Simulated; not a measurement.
C$_{2}$H$_{8}$FNOSi (SMILES NC[SiH](O)CF)

The calculation's input:

```
crystal:
  periodic: [false, false, false]
  atoms:
    - { symbol: "N", position_ang: [0.869, -2.1919, 0.0659] }
    - { symbol: C, position_ang: [0.2318, -1.0009, 0.7571] }
    - { symbol: Si, position_ang: [-0.3327, 0.3777, -0.4409] }
    - { symbol: O, position_ang: [0.9426, 0.6701, -1.5926] }
    - { symbol: C, position_ang: [-0.829, 1.87, 0.5029] }
    - { symbol: F, position_ang: [0.1618, 2.268, 1.3741] }
    - { symbol: H, position_ang: [0.1939, -2.5228, -0.6266] }
    - { symbol: H, position_ang: [1.6992, -1.8414, -0.4543] }
    - { symbol: H, position_ang: [-0.6237, -1.3179, 1.3828] }
    - { symbol: H, position_ang: [0.9774, -0.6023, 1.4855] }
    - { symbol: H, position_ang: [-1.4692, -0.1475, -1.1734] }
    - { symbol: H, position_ang: [1.39711, 1.48873, -1.41529] }
    - { symbol: H, position_ang: [-1.0902, 2.75, -0.1549] }
    - { symbol: H, position_ang: [-1.7482, 1.69, 1.1392] }
basis:
  gaussian: { orbitals: def2-SVP }
hamiltonian:
  xc: b3lyp
  dispersion: d4
relax:
  f_tol: 0.015
  max_steps: 40
output:
  orbitals: {}
```

Command:

```sh
dft run input.yaml --threads 2 --pin off --max-ram 3072MiB --backend cpu --events-out ev --progress --plain --runs-dir out
```

The fields are those of the run's last geometry, not of the input's.

The calculation used RKS B3LYP-D4/def2-SVP.

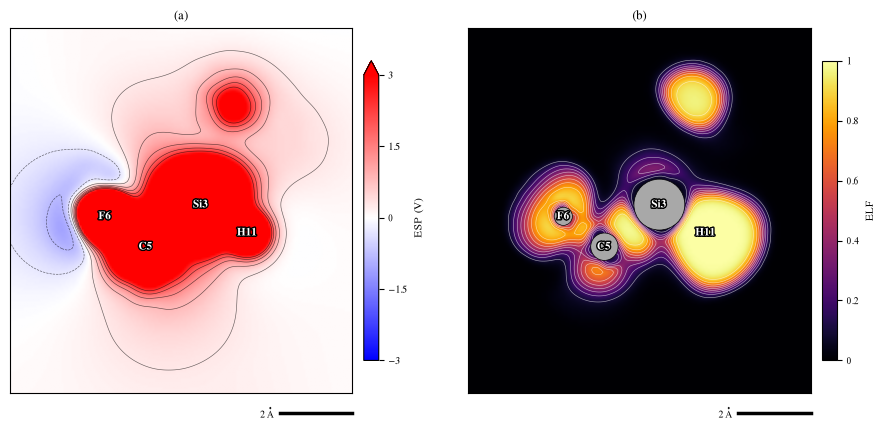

Figure 1. (a) electrostatic potential; (b) electron localisation function on the plane of atoms Si3, C5 and F6. Grey discs cover the atomic cores in the ELF map.

**Describe what can be read from this map.**

The section cuts through Si, C, F and H sites.
C–F (1.41 Å): the ELF peaks at about 0.85 between the atoms: a shared but strongly polarised pair.
C–Si (1.90 Å): the ELF peaks at about 1 between the atoms (a shared electron pair).
The ELF also peaks beside F6, away from the bonds: lone-pair regions.
In this plane, outside the dense part of the molecule, the potential is most negative (−1.1 V) near F6.

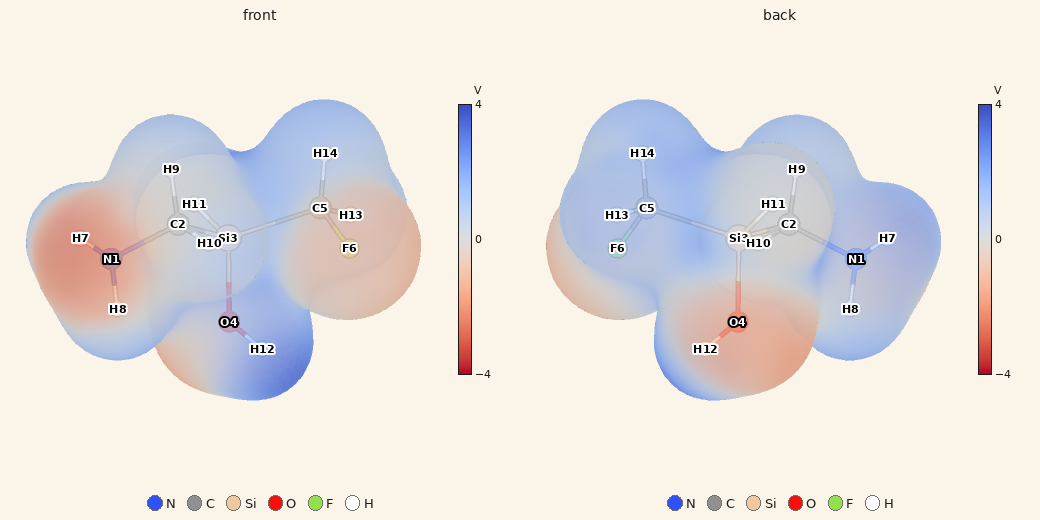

Figure 2. The electrostatic potential painted on the density surface at 0.004 e/bohr³, seen from the front and from behind; the colour scale runs from red (negative) to blue (positive).

**Which sites attract a positive test charge, and which a negative one?**

A positive charge is drawn to the negative regions and a negative charge to the positive ones. The most negative region (about −2.2 V) lies over N1, the most positive (about +3.1 V) over H12. N1 is a likely acceptor of a hydrogen bond.

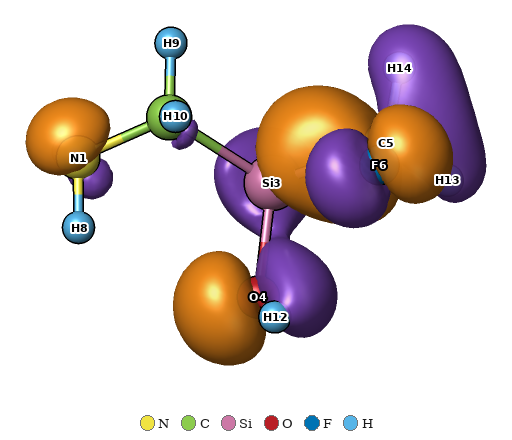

Figure 3. The HOMO−1 at ±0.1 Å⁻³ᐟ² (orange and purple are the two phases), seen at a tilt.

**Where does this orbital lie, and at what energy?**

Its weight (Hirshfeld) is mainly on C5 (about 25 %), F6 (about 20 %), O4 (about 20 %) and Si3 (about 15 %). Its energy is −8.14 eV.

Run time: the B3LYP-D4/def2-SVP relaxation behind this (14 atoms in its input) took 33 s of wall time on 2 threads of Intel Xeon Platinum 8488C (Sapphire Rapids), with a peak memory of 0.33 GiB. The host was shared, and the program was a development build.
